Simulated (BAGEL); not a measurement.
# C4H10S (isopropyl methyl sulfide): B3LYP/6-31G(d) (density fitting with cc-pvqz-jkfit, spherical functions)

Aim: the energy change on altering one bond length of C4H10S (isopropyl methyl sulfide) at B3LYP/6-31G* (density fitting with cc-pvqz-jkfit, spherical functions), from 2 runs. 

The results are computed with BAGEL 1.2.2.

1 further run of the same task is left out (set aside as unsound or not needed).

## 1. Starting point

C4H10S: 15 atoms, total charge 0, spin state singlet. SMILES: `CSC(C)C`. The coordinates come from a PBE0-D4/def2-TZVP relaxation. This is one conformer, not always the lowest.

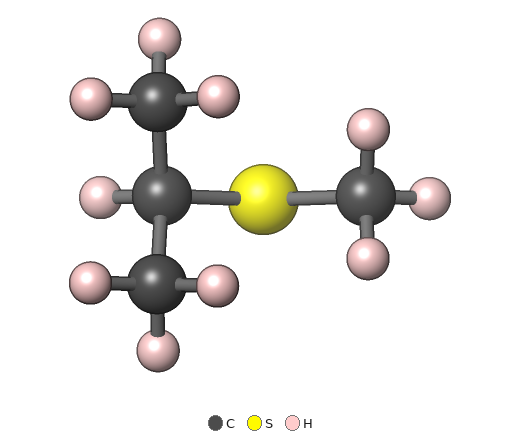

The structure, seen from a chosen angle (carbon dark grey, sulfur yellow, hydrogen pink).

## 2. A single-point energy at B3LYP/6-31G(d) (density fitting with cc-pvqz-jkfit, spherical functions)

File input.json:

```json
{ "bagel": [

{
  "title": "molecule",
  "basis": "6-31gs.json",
  "df_basis": "cc-pvqz-jkfit",
  "angstrom": "true",
  "geometry": [
    { "atom": "C", "xyz": [      -1.869160,      -0.791070,       0.409210 ] },
    { "atom": "S", "xyz": [      -0.428270,      -0.731540,       1.481200 ] },
    { "atom": "C", "xyz": [       0.807260,       0.100050,       0.436330 ] },
    { "atom": "C", "xyz": [       1.177310,      -0.710950,      -0.793200 ] },
    { "atom": "C", "xyz": [       0.417530,       1.526010,       0.088350 ] },
    { "atom": "H", "xyz": [      -2.222190,       0.205440,       0.140690 ] },
    { "atom": "H", "xyz": [      -1.685860,      -1.376850,      -0.492490 ] },
    { "atom": "H", "xyz": [      -2.650760,      -1.286910,       0.985970 ] },
    { "atom": "H", "xyz": [       1.670670,       0.127880,       1.109990 ] },
    { "atom": "H", "xyz": [       2.003000,      -0.232500,      -1.328500 ] },
    { "atom": "H", "xyz": [       0.337080,      -0.779420,      -1.488800 ] },
    { "atom": "H", "xyz": [       1.479560,      -1.723430,      -0.522520 ] },
    { "atom": "H", "xyz": [       0.178340,       2.100250,       0.984340 ] },
    { "atom": "H", "xyz": [       1.237250,       2.025520,      -0.436770 ] },
    { "atom": "H", "xyz": [      -0.451740,       1.547510,      -0.573800 ] }
  ]
},

{
  "title": "ks",
  "xc_func": "b3lyp"
},

{
  "title": "print",
  "file": "orbitals.molden",
  "orbitals": "true"
}

]}
```

The basis set 6-31G* is read from a file made from the Basis Set Exchange's data (not shown).

Started as:

```sh
$ BAGEL_NUM_THREADS=1 BAGEL input.json > input.out
```

The program printed:

```text
* using 1 threads per process

  ===============================================================
  ===============================================================

  *** Geometry ***

  { "atom" : "C", "xyz" : [     -3.532200,     -1.494906,      0.773295 ] },
  { "atom" : "S", "xyz" : [     -0.809313,     -1.382410,      2.799062 ] },
  { "atom" : "C", "xyz" : [      1.525500,      0.189067,      0.824544 ] },
  { "atom" : "C", "xyz" : [      2.224793,     -1.343501,     -1.498931 ] },
  { "atom" : "C", "xyz" : [      0.789017,      2.883741,      0.166957 ] },
  { "atom" : "H", "xyz" : [     -4.199330,      0.388225,      0.265866 ] },
  { "atom" : "H", "xyz" : [     -3.185814,     -2.601869,     -0.930671 ] },
  { "atom" : "H", "xyz" : [     -5.009210,     -2.431907,      1.863213 ] },
  { "atom" : "H", "xyz" : [      3.157109,      0.241658,      2.097577 ] },
  { "atom" : "H", "xyz" : [      3.785121,     -0.439361,     -2.510501 ] },
  { "atom" : "H", "xyz" : [      0.636989,     -1.472890,     -2.813424 ] },
  { "atom" : "H", "xyz" : [      2.795963,     -3.256811,     -0.987420 ] },
  { "atom" : "H", "xyz" : [      0.337014,      3.968897,      1.860133 ] },
  { "atom" : "H", "xyz" : [      2.338064,      3.827678,     -0.825376 ] },
  { "atom" : "H", "xyz" : [     -0.853665,      2.924370,     -1.084325 ] },

  Number of auxiliary basis functions:     1082

  Since a DF basis is specified, we compute 2- and 3-index integrals:
    o Being stored without compression. Storage requirement is 0.076 GB

  Number of basis functions:       94
  Number of electrons      :       50

    * METHOD: MOLECULE                             1.67

  *** Kohn-Sham DFT ***

    * Removing 30994 points whose weight is below 1.00e-10
    * Grid points: 192596

  === Nuclear Repulsion ===
   243.9224101461

       - DIIS with orbital gradients will be used.

  === KS iteration (b3lyp / 6-31gs.json) ===
      0       -484.31355018          0.12376916           0.91
      1       -422.17288623          0.16985957           0.90
      2       -469.97258835          0.14465091           0.90
      3       -542.31824999          0.12447431           0.90
      4       -555.07565807          0.04467285           0.90
      5       -553.88158257          0.04299148           0.90
      6       -556.19528486          0.02126691           0.90
      7       -556.55185474          0.01024081           0.90
      8       -556.62502279          0.00345108           0.90
      9       -556.63408726          0.00108191           0.90
     10       -556.63493615          0.00018935           0.90
     11       -556.63495643          0.00007364           0.90
     12       -556.63496121          0.00001842           0.91
     13       -556.63496148          0.00000279           0.92
     14       -556.63496149          0.00000153           0.92
     15       -556.63496149          0.00000050           0.92
     16       -556.63496149          0.00000005           0.92
     17       -556.63496149          0.00000002           0.92
     18       -556.63496149          0.00000001           0.91
    * SCF iteration converged.

    * Permanent dipole moment:
           (    0.013319,    -0.244324,     0.625573) a.u.

    * METHOD: KS                                  18.91

    * METHOD: PRINT                                0.02

  ===============================================================
```

It took 21 s on 1 thread of Arm Neoverse V1, shared host; peak memory 0.84 GiB.

## 3. The distorted shape, same level

File input.json:

```json
{ "bagel": [

{
  "title": "molecule",
  "basis": "6-31gs.json",
  "df_basis": "cc-pvqz-jkfit",
  "angstrom": true,
  "geometry": [
    { "atom": "C", "xyz": [   -1.586728,   -1.588301,    0.624032 ] },
    { "atom": "S", "xyz": [   -0.145838,   -1.528771,    1.696022 ] },
    { "atom": "C", "xyz": [    1.089692,   -0.697181,    0.651152 ] },
    { "atom": "C", "xyz": [    1.459742,   -1.508181,   -0.578378 ] },
    { "atom": "C", "xyz": [    0.699962,    0.728779,    0.303172 ] },
    { "atom": "H", "xyz": [   -2.222190,    0.205440,    0.140690 ] },
    { "atom": "H", "xyz": [   -1.403428,   -2.174081,   -0.277668 ] },
    { "atom": "H", "xyz": [   -2.368328,   -2.084141,    1.200792 ] },
    { "atom": "H", "xyz": [    1.953102,   -0.669351,    1.324812 ] },
    { "atom": "H", "xyz": [    2.285432,   -1.029731,   -1.113678 ] },
    { "atom": "H", "xyz": [    0.619512,   -1.576651,   -1.273978 ] },
    { "atom": "H", "xyz": [    1.761992,   -2.520661,   -0.307698 ] },
    { "atom": "H", "xyz": [    0.460772,    1.303019,    1.199162 ] },
    { "atom": "H", "xyz": [    1.519682,    1.228289,   -0.221948 ] },
    { "atom": "H", "xyz": [   -0.169308,    0.750279,   -0.358978 ] }
  ]
},
{ "title": "ks", "xc_func": "b3lyp" },
{ "title": "print", "file": "orbitals.molden", "orbitals": true }

]}
```

The basis set 6-31G* is read from a file made from the Basis Set Exchange's data (not shown).

Started as:

```sh
$ BAGEL_NUM_THREADS=1 BAGEL input.json > input.out
```

The program printed:

```text
* using 1 threads per process

  ===============================================================
  ===============================================================

  *** Geometry ***

  { "atom" : "C", "xyz" : [     -2.998481,     -3.001454,      1.179250 ] },
  { "atom" : "S", "xyz" : [     -0.275594,     -2.888958,      3.205017 ] },
  { "atom" : "C", "xyz" : [      2.059219,     -1.317481,      1.230499 ] },
  { "atom" : "C", "xyz" : [      2.758513,     -2.850049,     -1.092976 ] },
  { "atom" : "C", "xyz" : [      1.322736,      1.377193,      0.572912 ] },
  { "atom" : "H", "xyz" : [     -4.199330,      0.388225,      0.265866 ] },
  { "atom" : "H", "xyz" : [     -2.652095,     -4.108418,     -0.524716 ] },
  { "atom" : "H", "xyz" : [     -4.475491,     -3.938456,      2.269168 ] },
  { "atom" : "H", "xyz" : [      3.690828,     -1.264890,      2.503532 ] },
  { "atom" : "H", "xyz" : [      4.318841,     -1.945910,     -2.104546 ] },
  { "atom" : "H", "xyz" : [      1.170708,     -2.979439,     -2.407470 ] },
  { "atom" : "H", "xyz" : [      3.329682,     -4.763359,     -0.581465 ] },
  { "atom" : "H", "xyz" : [      0.870733,      2.462349,      2.266088 ] },
  { "atom" : "H", "xyz" : [      2.871783,      2.321130,     -0.419421 ] },
  { "atom" : "H", "xyz" : [     -0.319946,      1.417822,     -0.678370 ] },

  Number of auxiliary basis functions:     1082

  Since a DF basis is specified, we compute 2- and 3-index integrals:
    o Being stored without compression. Storage requirement is 0.076 GB

  Number of basis functions:       94
  Number of electrons      :       50

    * METHOD: MOLECULE                             1.69

  *** Kohn-Sham DFT ***

    * Removing 30209 points whose weight is below 1.00e-10
    * Grid points: 193381

  === Nuclear Repulsion ===
   241.4034585478

       - DIIS with orbital gradients will be used.

  === KS iteration (b3lyp / 6-31gs.json) ===
      0       -484.39881298          0.12242267           0.90
      1       -422.15425640          0.16657896           0.90
      2       -470.62993488          0.14654133           0.90
      3       -540.44685764          0.13526648           0.90
      4       -552.37177933          0.06625220           0.90
      5       -553.33283767          0.05155797           0.90
      6       -555.85075028          0.02489062           0.90
      7       -556.36857190          0.01265824           0.90
      8       -556.49476160          0.00511256           0.91
      9       -556.51158292          0.00250765           0.91
     10       -556.51467127          0.00118963           0.91
     11       -556.51593912          0.00042927           0.91
     12       -556.51606292          0.00019208           0.91
     13       -556.51609642          0.00004060           0.91
     14       -556.51609709          0.00003028           0.91
     15       -556.51609774          0.00000582           0.91
     16       -556.51609775          0.00000473           0.91
     17       -556.51609776          0.00000155           0.90
     18       -556.51609776          0.00000051           0.90
     19       -556.51609776          0.00000023           0.91
     20       -556.51609776          0.00000015           0.91
     21       -556.51609776          0.00000004           0.91
     22       -556.51609776          0.00000001           0.91
     23       -556.51609776          0.00000001           0.91
     24       -556.51609776          0.00000000           0.91
    * SCF iteration converged.

    * Permanent dipole moment:
           (   -0.415805,     0.172770,     0.388598) a.u.

    * METHOD: KS                                  24.32

    * METHOD: PRINT                                0.02

  ===============================================================
```

It took 26 s on 1 thread of Arm Neoverse V1, shared host; peak memory 0.85 GiB.

## 4. Summary of results

Level: B3LYP/6-31G* (density fitting with cc-pvqz-jkfit, spherical functions).

```
                                                         quantity          value
                                        first shape: total energy  -556.63496 Eh
                                       first shape: dipole moment         1.71 D
                                         first shape: HOMO energy       -5.80 eV
                                         first shape: LUMO energy        1.45 eV
                                       first shape: HOMO–LUMO gap        7.25 eV
                                    distorted shape: total energy  -556.51610 Eh
                                   distorted shape: dipole moment         1.51 D
                                     distorted shape: HOMO energy       -5.99 eV
                                     distorted shape: LUMO energy       -1.62 eV
                                   distorted shape: HOMO–LUMO gap        4.37 eV
energy change with the C1–H6 bond stretched from 1.091 to 1.963 Å       3.234 eV
```

With the C1–H6 bond stretched from 1.091 to 1.963 Å the energy rises by 3.23 eV (312 kJ/mol). The first shape isn't relaxed at this level, so the change isn't measured from a minimum. A restricted reference can't describe the breaking bond well at this length.
